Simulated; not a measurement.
```xyz
9

C    -0.3623    1.0481    0.0860
C     0.3126   -0.2256   -0.3505
C    -0.0786   -0.9750   -1.5319
N     0.9529   -0.2848   -1.7759
H    -0.9038    1.5188   -0.7469
H    -1.0857    0.8516    0.8941
H     0.3736    1.7735    0.4677
H     0.8996   -0.7387    0.4209
H    -0.7434   -1.6590   -2.0661
```

Level of theory: RKS PBE/def2-mTZVP.

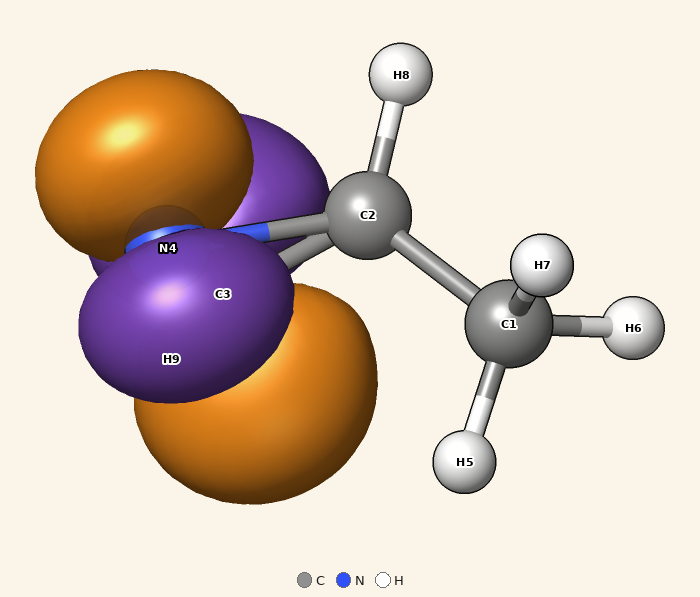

C3H5N (SMILES CC1C=N1). One frontier orbital at ±0.15 Å⁻³ᐟ² (orange and purple are the two phases), seen at a tilt.

Which orbital is it: HOMO or LUMO?

The LUMO, at −1.70 eV. Its weight (Hirshfeld) is mainly on C3 (about 45 %) and N4 (about 40 %); π-antibonding (π*) across C3–N4.

The PBE/def2-mTZVP relaxation behind this (9 atoms in its input) needed 26 s of wall time on one thread of Arm Neoverse V1, with a peak memory of 0.15 GiB. The host was shared, so the time is rough. The program was a development build.
